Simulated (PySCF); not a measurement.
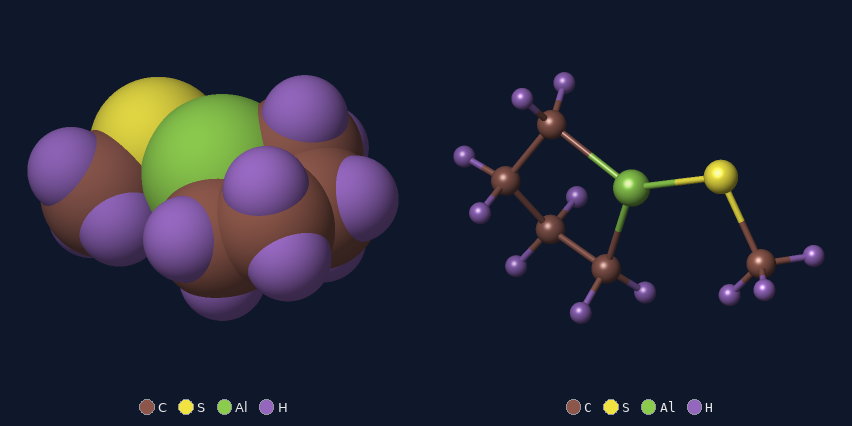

The same structure drawn twice, from different directions.

The computed structure is the end point of a GFN2-xTB optimisation. No frequency run is at hand to confirm it as a minimum.

What is the molecular formula?

Answer. C5H11AlS, 18 atoms: 5 carbon, 11 hydrogen, 1 aluminium and 1 sulfur.

What is the point group of this geometry?

Answer. C1.

More results for the same structure follow; atom numbers are the same in all pictures, views and colours differ.

### Shape

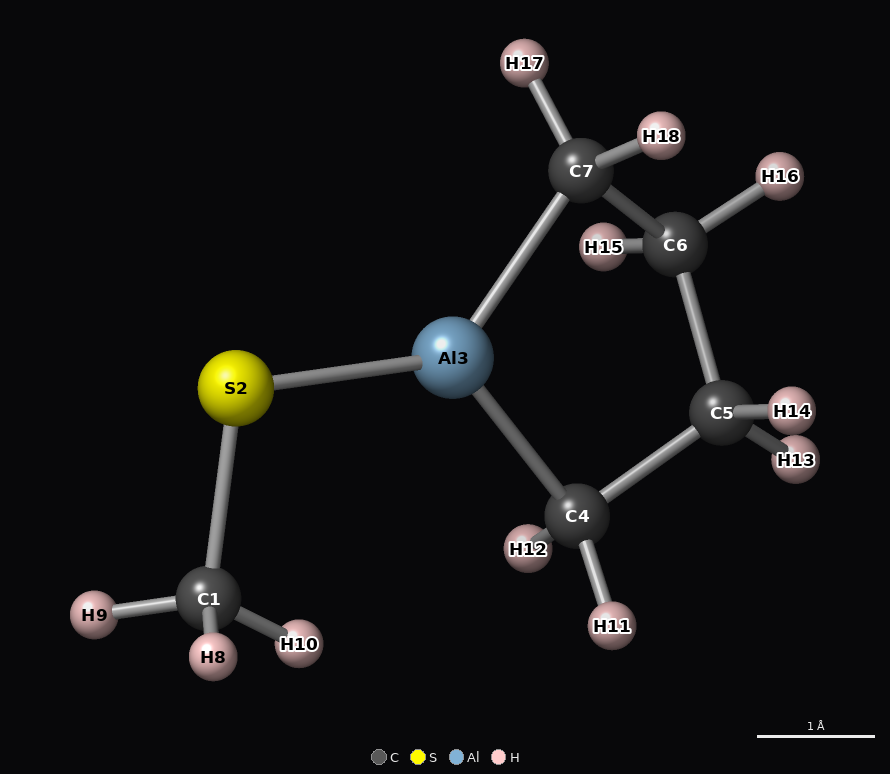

Numbered structure. No frequency run is at hand to confirm it as a minimum.

Which atoms are bonded, and how long are the bonds? Leave out bonds to hydrogen.

```json
{"bond": "C1–S2", "length (Å)": "1.840"}
{"bond": "S2–Al3", "length (Å)": "2.203"}
{"bond": "Al3–C4", "length (Å)": "1.997"}
{"bond": "Al3–C7", "length (Å)": "1.988"}
{"bond": "C4–C5", "length (Å)": "1.540"}
{"bond": "C5–C6", "length (Å)": "1.535"}
{"bond": "C6–C7", "length (Å)": "1.541"}
```

### Ring current

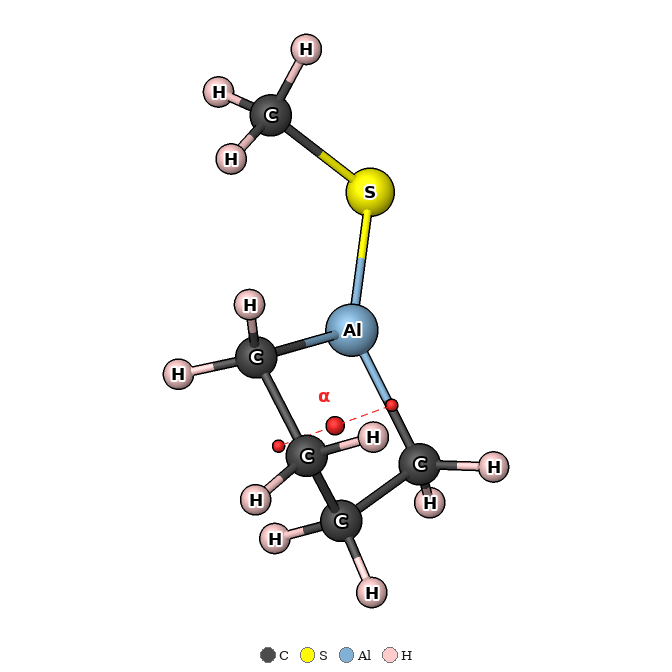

The small points mark where nucleus-independent chemical shifts (NICS) were computed: at the centre of each lettered ring and 1 Å above and below it. No frequency run is at hand to confirm it as a minimum. Method: GIAO PBE0/pcSseg-1 NMR shielding, non-relativistic, gas phase (PySCF 2.14.0).

Give NICS(0), NICS(1) and the out-of-plane component NICS(1)zz for each ring (means of the two sides).

```json
{"ring": "α", "members": "C4Al", "NICS(0)": "−3.9", "NICS(1)": "−3.3", "NICS(1)zz": "−1.2"}
```

Values in ppm.

What do the values say about the ring currents?

Answer. Ring α: weak, as in a non-aromatic ring. NICS is one index among several.

### Excitation

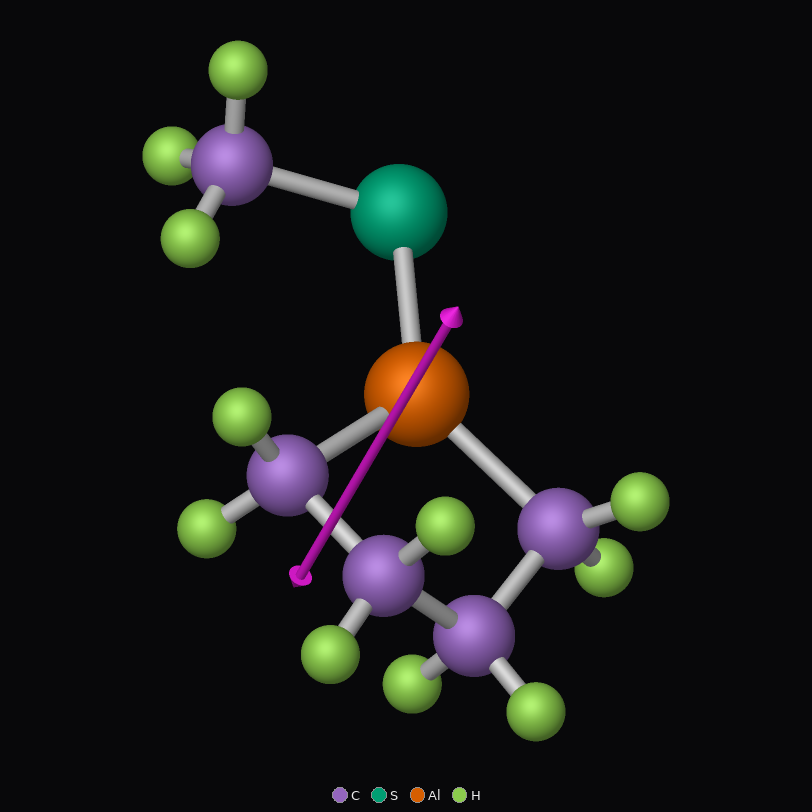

The double arrow shows the direction of the transition dipole to excited singlet state 3 (its length means nothing). No frequency run is at hand to confirm it as a minimum. Properties computed with TDDFT PBE0/def2-SVPD, vertical, gas phase, core orbitals frozen in the response (PySCF 2.14.0).

Give its energy, strength and character.

Answer. 5.61 eV (221 nm), oscillator strength 0.032, mainly HOMO → LUMO+1 (weight 0.85); transition dipole 1.22 D.

### NMR shielding

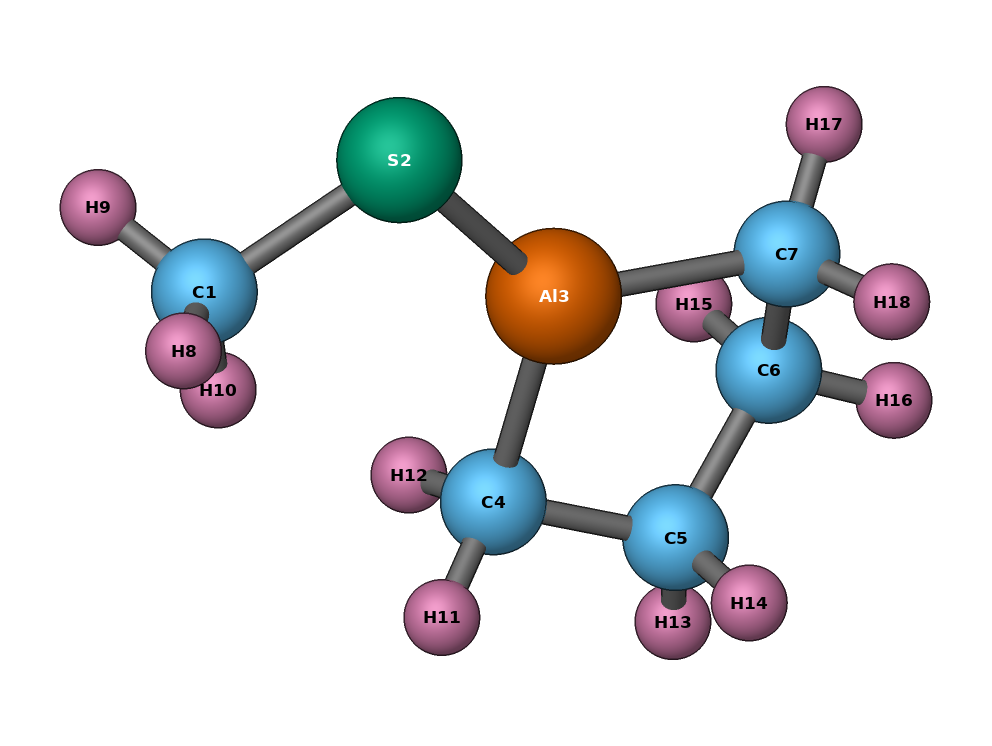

No frequency run is at hand to confirm it as a minimum. Properties computed with GIAO PBE0/pcSseg-1 NMR shielding, non-relativistic, gas phase (PySCF 2.14.0). Principal shieldings σ11 ≤ σ22 ≤ σ33, span Ω = σ33 − σ11, skew κ = 3(σiso − σ22)/Ω.

Give the shielding tensors of the Al atoms.

| atom | σ11 | σ22 | σ33 | σiso | Ω | κ |
| --- | --- | --- | --- | --- | --- | --- |
| Al3 | 250.1 | 282.2 | 285.9 | 272.7 | 35.9 | −0.79 |

Shieldings and span in ppm.

The geometry is semi-empirical. Around Al such bond lengths and angles can be off by a tenth of an ångström or more and by several degrees, and values that hang on the shape move with them.

Wall times with 18 atoms in the input: PBE0/pcSseg-1 NMR shielding, 17 s; TDDFT PBE0/def2-SVPD, 22 s. They ran on one thread of AMD EPYC 9R45. Each time covers all that its run computed. The hosts were shared, so the times are rough.
